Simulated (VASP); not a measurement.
# States at the surface and inside: Nb(111)

A slab of 11 layers with Nb(111) faces, relaxed. A PBEsol calculation by VASP (a plane-wave cutoff of 320 eV and 9 × 9 × 1 k-points). The map gives each layer's density of states an atom. Energies come in steps of 0.2 eV.

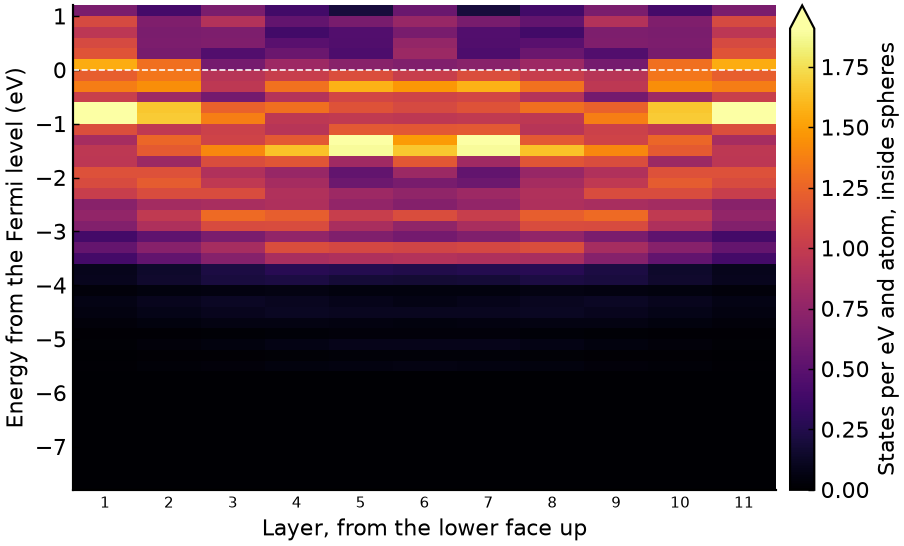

On average between 0 and 1 eV the outermost layers have 1.2 states per eV and atom, the middle layer 0.73. Between −4 and −2 eV the outermost layers have 0.58 states per eV and atom on average, the middle layer 0.70.

Run time: 2 min on 4 MPI ranks of AMD EPYC 7R43 (Zen 3), shared host (VASP, SCF, PBEsol, Nb, 11 atoms, k-mesh 9×9×1, cutoff 320 eV).
